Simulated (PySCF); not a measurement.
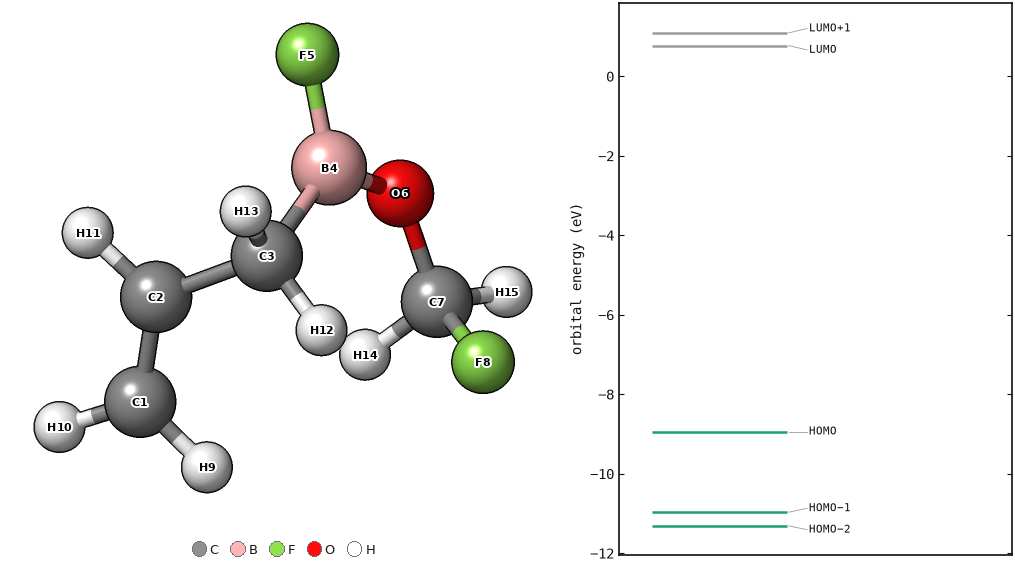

C₄H₇BF₂O, SMILES C=CCB(F)OCF. Kohn-Sham orbital energies near the frontier, CAM-B3LYP/def2-SVPD in PySCF 2.14.0, at a GFN2-xTB geometry (no frequency check), isolated molecule; empty levels in grey, levels within 0.03 eV side by side.

Q: Where do the frontier orbitals lie?

A: HOMO at −8.94 eV, LUMO at 0.77 eV, 9.71 eV apart.

Q: List the levels with the atoms that carry most of them (a dash for levels above zero or within 0.03 eV of another, where shares mean little).

A:
| orbital | energy (eV) | Löwdin shares |
| --- | --- | --- |
| LUMO+1 | 1.09 | – |
| LUMO | 0.77 | – |
| HOMO | −8.94 | C1 36 %, C2 31 %, C3 11 % |
| HOMO−1 | −10.97 | O6 36 %, C7 17 %, F8 14 % |
| HOMO−2 | −11.31 | C2 22 %, C3 19 %, C1 17 % |

Caveats: the tight-binding geometry is rougher than a DFT one and adds to the error; one conformer of a flexible molecule; empty levels above zero depend strongly on the basis.

The TDDFT CAM-B3LYP/def2-SVPD run behind this (15 atoms in its input) needed 40 s of wall time on one thread of Intel Xeon 6975P-C, with a peak memory of 1 GiB. The host was shared with other jobs, which can slow a run.
